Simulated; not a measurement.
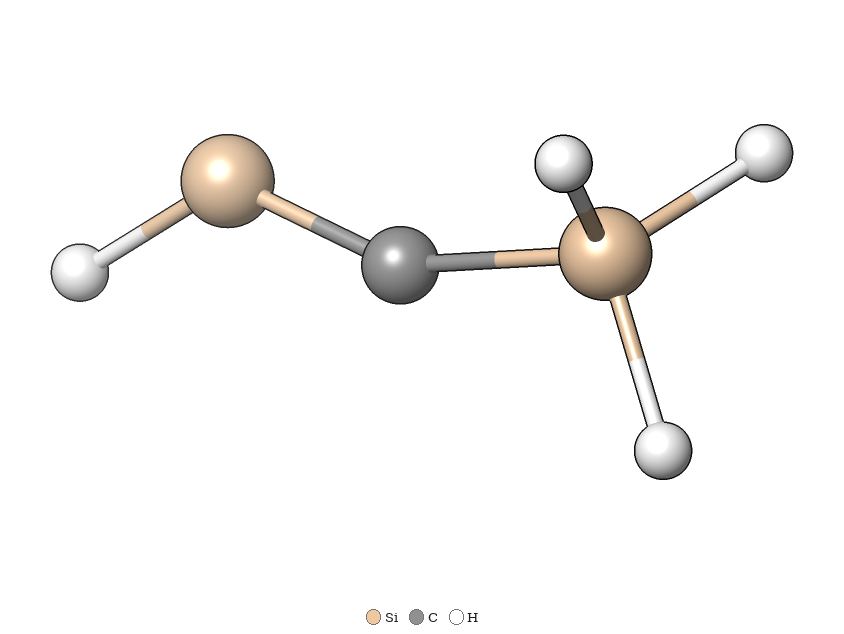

Rendered structure (ball-and-stick style).

The computed structure is the end point of a PBE0-D4/def2-TZVP optimisation. No frequency run is at hand to confirm it as a minimum.

**Count the atoms of each element.**

CH4Si2, 7 atoms: 1 carbon, 4 hydrogen and 2 silicon.

**Describe its rings.**

It has no ring.

The PBE0-D4/def2-TZVP relaxation behind this (7 atoms in its input) took 31 s (wall time) on 2 threads of Arm Neoverse V1. The host was shared with other jobs. The program was a development build.
